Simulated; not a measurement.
Nudged elastic band, with input and output: CH9NO2Si (part 2 of 2)

Continued. System: CH9NO2Si. Method: RKS PBE-D4/6-31G. It belongs to a series of runs on one base structure; here: band between the two ends.

Geometry of the input (Å):
```
Si -0.9995  0.0207  -0.3744
O  0.7377  0.3099  -0.0876
C  1.5439  -0.7335  0.5440
H  -1.7302  -0.1151  0.9402
H  -1.3740  1.1828  -1.2482
N  -1.3021  -1.4905  -1.2299
H  0.5657  1.8378  0.7429
O  0.0129  2.5847  1.1250
H  2.5834  -0.3749  0.5556
H  1.2146  -0.9262  1.5833
H  1.4879  -1.6735  -0.0338
H  -1.6019  -2.3366  -0.7549
H  -1.1484  -1.6029  -2.2278
H  0.0100  3.3172  0.4656
```

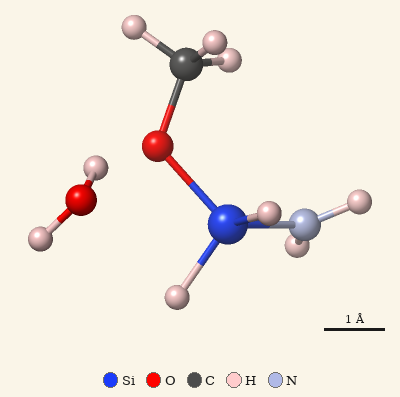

Figure 1. The starting structure (ball-and-stick view, seen at a tilt).

What the program printed, continued:
```
NEB iter  44: max|band force component| = 5.504e-2 eV/Å  barrier→ = 0.5268 eV  barrier← = 0.7719 eV  CI = image 2  Δτ_max = 0.0501 Å  (137 SCF iters)
NEB iter  45: max|band force component| = 5.153e-2 eV/Å  barrier→ = 0.5264 eV  barrier← = 0.7715 eV  CI = image 2  Δτ_max = 0.0500 Å  (136 SCF iters)
the calculation of the forces begins
reference -14631.16550084 eV, -537.6854147957 hartree; 26, 26 occupied and 41, 41 virtual orbitals, 922 factors
922 factors; integrals over basis functions are off by at most 1.6e-4 eV
mean field -14630.37580286 eV, -537.6563939304 hartree, gradient 1.9e-5 eV, S^2 0.000000; 1 other end points of the search recorded, 0 dependent functions left out
the calculation of the forces begins
reference -14630.37583628 eV, -537.6563951586 hartree; 26, 26 occupied and 41, 41 virtual orbitals, 922 factors
NEB iter  46: max|band force component| = 4.745e-2 eV/Å  barrier→ = 0.5261 eV  barrier← = 0.7711 eV  CI = image 2  Δτ_max = 0.0000 Å  (272 SCF iters)
```

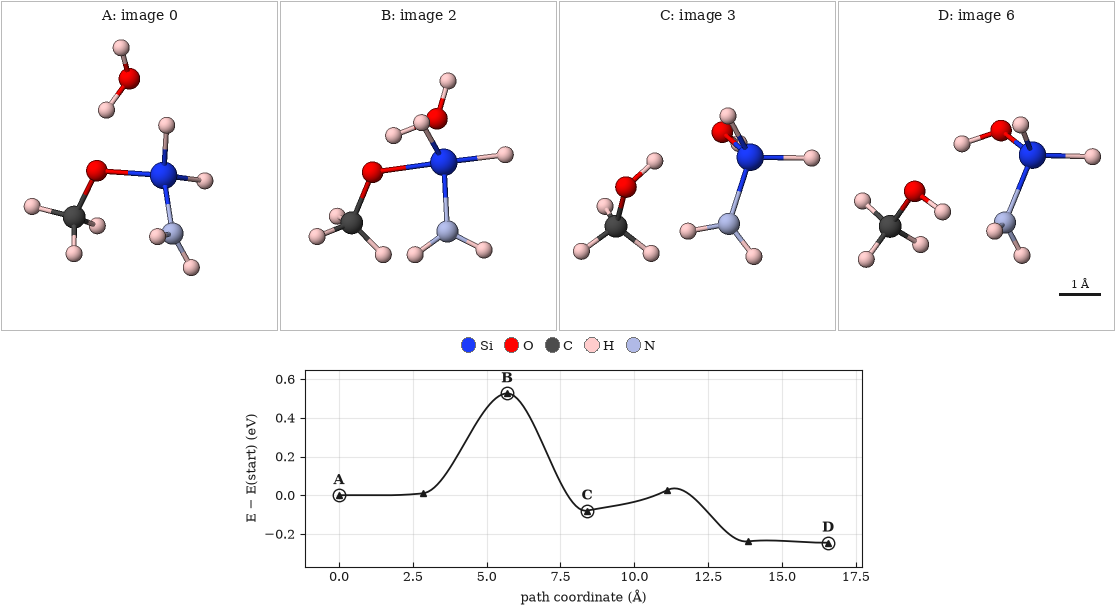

Figure 2. Images of the last band (counted from 0; ball-and-stick, seen at an oblique angle) above the energy along the path; the line is a cubic interpolation that uses the forces. The highest image is number 2, 0.526 eV above the start and 0.771 eV above the end (the climbing image); the end lies 0.245 eV below the start. The path is 16.56 Å long. The band converged in 46 iterations.

```
Total energy: -14630.63944974 eV, -537.6660827743 hartree
Atom 0 at    -1.039055     0.489578    -0.369428 Å, force     0.015748    -0.009984    -0.009801 eV/Å
Atom 1 at     0.932303     0.375249    -0.260559 Å, force     0.003820     0.009023     0.002059 eV/Å
Atom 2 at     1.693100    -0.771944     0.203814 Å, force    -0.015059     0.010905    -0.000742 eV/Å
Atom 3 at    -2.394080     0.706581     0.305767 Å, force    -0.002222    -0.001836    -0.000710 eV/Å
Atom 4 at    -1.011896     1.274116    -1.663231 Å, force     0.001839    -0.000666     0.000169 eV/Å
Atom 5 at    -1.221003    -1.272479    -0.506820 Å, force    -0.007454     0.007152     0.009819 eV/Å
Atom 6 at     0.731484     1.404398     0.521921 Å, force    -0.006400     0.002703     0.000247 eV/Å
Atom 7 at    -0.256781     1.830123     0.918116 Å, force     0.006803    -0.002536     0.002786 eV/Å
Atom 8 at     2.427333    -0.441218     0.959152 Å, force     0.001166    -0.001133    -0.003832 eV/Å
Atom 9 at     1.029504    -1.533359     0.651499 Å, force     0.007924    -0.004950     0.003552 eV/Å
Atom 10 at     2.237676    -1.217641    -0.646490 Å, force    -0.000707    -0.004132    -0.000599 eV/Å
Atom 11 at    -2.051425    -1.724541    -0.134717 Å, force    -0.000512    -0.003168    -0.004907 eV/Å
Atom 12 at    -0.573685    -1.892769    -0.986101 Å, force    -0.003497     0.001899     0.001472 eV/Å
Atom 13 at    -0.503476     2.773905     1.007077 Å, force    -0.001450    -0.003277     0.000489 eV/Å
Dipole moment:     0.136226    -0.056954     0.164945 e Å
this run last wrote the band of iteration 46 to [file]
```

The last band as extended XYZ (Å, eV, eV/Å):
```
14
Properties=species:S:1:pos:R:3:forces:R:3 image=0 energy=-14631.16548
Si   -0.9995    0.0207   -0.3744    0.0043  -0.0026  -0.0015
O     0.7377    0.3099   -0.0876   -0.0091  -0.0027   0.0038
C     1.5439   -0.7335    0.5440    0.0029   0.0037   0.0004
H    -1.7302   -0.1151    0.9402   -0.0005  -0.0004  -0.0018
H    -1.3740    1.1828   -1.2482    0.0024   0.0019   0.0012
N    -1.3021   -1.4905   -1.2299   -0.0023  -0.0023  -0.0003
H     0.5657    1.8378    0.7429    0.0045   0.0002  -0.0027
O     0.0129    2.5847    1.1250   -0.0048   0.0083  -0.0030
H     2.5834   -0.3749    0.5556    0.0004  -0.0001  -0.0022
H     1.2146   -0.9262    1.5833    0.0009   0.0013   0.0000
H     1.4879   -1.6735   -0.0338   -0.0001  -0.0016   0.0002
H    -1.6019   -2.3366   -0.7549   -0.0010   0.0011  -0.0005
H    -1.1484   -1.6029   -2.2278    0.0008   0.0011   0.0011
H     0.0100    3.3172    0.4656    0.0017  -0.0078   0.0053
14
Properties=species:S:1:pos:R:3:forces:R:3 image=1 energy=-14631.15555
Si   -1.0153    0.0930   -0.2966    0.0171  -0.0285   0.0211
O     0.7553    0.2931   -0.1580   -0.0087  -0.0048  -0.0082
C     1.5876   -0.7746    0.3924   -0.0138   0.0076  -0.0038
H    -1.7220    0.1845    1.0325    0.0075  -0.0038   0.0096
H    -1.3724    1.1330   -1.3215   -0.0028   0.0073   0.0065
N    -1.4115   -1.5227   -0.8870   -0.0075   0.0111  -0.0150
H     0.6677    1.8598    0.5840   -0.0006  -0.0020   0.0087
O     0.0821    2.5972    0.9389   -0.0051   0.0119  -0.0046
H     1.5969   -0.7388    1.4976   -0.0092  -0.0059   0.0069
H     1.2236   -1.7647    0.0627    0.0067   0.0013  -0.0018
H     2.6095   -0.6184    0.0153    0.0030   0.0042   0.0064
H    -1.8003   -2.2377   -0.2798    0.0071  -0.0097  -0.0025
H    -1.2656   -1.8203   -1.8470   -0.0085  -0.0061  -0.0092
H     0.0645    3.3167    0.2665    0.0148   0.0173  -0.0141
14
Properties=species:S:1:pos:R:3:forces:R:3 image=2 energy=-14630.63942
Si   -1.0391    0.4896   -0.3694    0.0157  -0.0100  -0.0098
O     0.9323    0.3752   -0.2606    0.0038   0.0090   0.0021
C     1.6931   -0.7719    0.2038   -0.0151   0.0109  -0.0007
H    -2.3941    0.7066    0.3058   -0.0022  -0.0018  -0.0007
H    -1.0119    1.2741   -1.6632    0.0018  -0.0007   0.0002
N    -1.2210   -1.2725   -0.5068   -0.0075   0.0072   0.0098
H     0.7315    1.4044    0.5219   -0.0064   0.0027   0.0002
O    -0.2568    1.8301    0.9181    0.0068  -0.0025   0.0028
H     2.4273   -0.4412    0.9592    0.0012  -0.0011  -0.0038
H     1.0295   -1.5334    0.6515    0.0079  -0.0050   0.0036
H     2.2377   -1.2176   -0.6465   -0.0007  -0.0041  -0.0006
H    -2.0514   -1.7245   -0.1347   -0.0005  -0.0032  -0.0049
H    -0.5737   -1.8928   -0.9861   -0.0035   0.0019   0.0015
H    -0.5035    2.7739    1.0071   -0.0014  -0.0033   0.0005
14
Properties=species:S:1:pos:R:3:forces:R:3 image=3 energy=-14631.24487
Si   -1.7623    0.8172   -0.4006    0.0007  -0.0246   0.0195
O     1.4304   -0.0141   -0.6701    0.0068   0.0069   0.0127
C     2.1240   -0.7515    0.3762   -0.0186   0.0136  -0.0358
H    -3.0982    0.9687    0.3019    0.0149  -0.0029  -0.0012
H    -1.6993    1.5428   -1.7157    0.0254  -0.0122  -0.0057
N    -1.4317   -0.8999   -0.5057   -0.0109   0.0256  -0.0454
H     0.9341    0.7526   -0.2481    0.0060   0.0166   0.0214
O    -0.4642    1.6635    0.4777    0.0084   0.0094  -0.0091
H     2.7946   -0.1028    0.9746   -0.0078  -0.0074  -0.0041
H     1.4269   -1.2715    1.0661   -0.0129   0.0210   0.0108
H     2.7421   -1.5115   -0.1250   -0.0086   0.0052  -0.0121
H    -2.0002   -1.6215   -0.0763    0.0004  -0.0027   0.0045
H    -0.5404   -1.1885   -0.9152   -0.0071  -0.0322   0.0379
H    -0.4559    1.6167    1.4600    0.0034  -0.0164   0.0069
14
Properties=species:S:1:pos:R:3:forces:R:3 image=4 energy=-14631.13928
Si   -1.9661    0.7653   -0.1802    0.0202   0.0088  -0.0155
O     1.4867   -0.1616   -0.3730   -0.0329  -0.0023  -0.0518
C     2.2291   -0.9086    0.6251   -0.0120  -0.0002   0.0053
H    -2.8688    0.4105    0.9858   -0.0026   0.0232  -0.0419
H    -2.6546    1.8165   -1.0434    0.0378  -0.0196  -0.0196
N    -1.3987   -0.7009   -0.9492    0.0289  -0.0378   0.0440
H     0.8292    0.4601    0.0697    0.0606   0.0892   0.0067
O    -0.4661    1.5639    0.3484    0.0034   0.0090  -0.0282
H     2.6676   -0.2521    1.4041   -0.0075  -0.0012  -0.0248
H     1.6160   -1.6815    1.1344   -0.0242   0.0212  -0.0182
H     3.0554   -1.4145    0.1019   -0.0189  -0.0126  -0.0105
H    -1.8424   -1.6045   -0.8215   -0.0483  -0.0064   0.0254
H    -0.4270   -0.7431   -1.2748    0.0424  -0.0174   0.0176
H    -0.2603    2.4505   -0.0272   -0.0467  -0.0541   0.1114
14
Properties=species:S:1:pos:R:3:forces:R:3 image=5 energy=-14631.40403
Si   -1.8905    0.8322   -0.2858   -0.0070  -0.0045   0.0043
O     1.2512    0.3126    0.0186   -0.0022  -0.0079   0.0136
C     2.2189   -0.5272    0.7063   -0.0169   0.0077  -0.0066
H    -3.2645    0.5941    0.2942   -0.0016  -0.0098   0.0012
H    -1.9641    1.6898   -1.5379    0.0039   0.0003   0.0037
N    -1.1108   -0.6989   -0.9188   -0.0094   0.0104  -0.0012
H     0.5325   -0.2433   -0.4611    0.0030  -0.0019  -0.0002
O    -0.9089    1.4205    1.0040    0.0086  -0.0097  -0.0198
H     2.7585    0.1143    1.4179    0.0222   0.0052  -0.0134
H     1.7378   -1.3497    1.2718   -0.0002  -0.0034   0.0093
H     2.9492   -0.9610   -0.0025    0.0015  -0.0085   0.0070
H    -1.2840   -1.5751   -0.4193   -0.0041   0.0026  -0.0074
H    -1.1061   -0.8369   -1.9324    0.0087   0.0049   0.0020
H     0.0807    1.2285    0.8450   -0.0064   0.0146   0.0077
14
Properties=species:S:1:pos:R:3:forces:R:3 image=6 energy=-14631.41053
Si   -1.8554    0.8926   -0.3123    0.0050   0.0034  -0.0007
O     1.2836    0.2052   -0.1384    0.0118  -0.0168   0.0106
C     2.2182   -0.5458    0.6861   -0.0141   0.0120  -0.0105
H    -3.1703    0.8207    0.4284    0.0126   0.0005  -0.0066
H    -2.0211    1.5354   -1.6797    0.0000  -0.0047   0.0141
N    -1.2118   -0.7667   -0.7375   -0.0058   0.0049   0.0049
H     0.4865   -0.3721   -0.4330    0.0009   0.0049  -0.0035
O    -0.7254    1.6432    0.7525   -0.0081  -0.0073  -0.0085
H     1.7398   -0.9643    1.5942    0.0031   0.0007  -0.0012
H     2.6867   -1.3705    0.1165   -0.0009   0.0005   0.0015
H     3.0070    0.1545    0.9967   -0.0007  -0.0012   0.0014
H    -1.4190   -1.5476   -0.1102    0.0002   0.0021  -0.0043
H    -1.2544   -1.0480   -1.7199    0.0012  -0.0004   0.0039
H     0.2354    1.3635    0.5569   -0.0052   0.0016  -0.0009
```

Results in brief:

| quantity | value |
| --- | --- |
| outcome | converged |
| highest image above the start | 0.526 eV |
| highest image above the end | 0.771 eV |
| wall time | 10 min |
| peak memory | 0.14 GiB |

Whether the highest image is a saddle point, and of what order, was not checked.

Hardware: one thread of Intel Xeon Platinum 8488C (Sapphire Rapids). The host was shared with other jobs. The program was a development build.
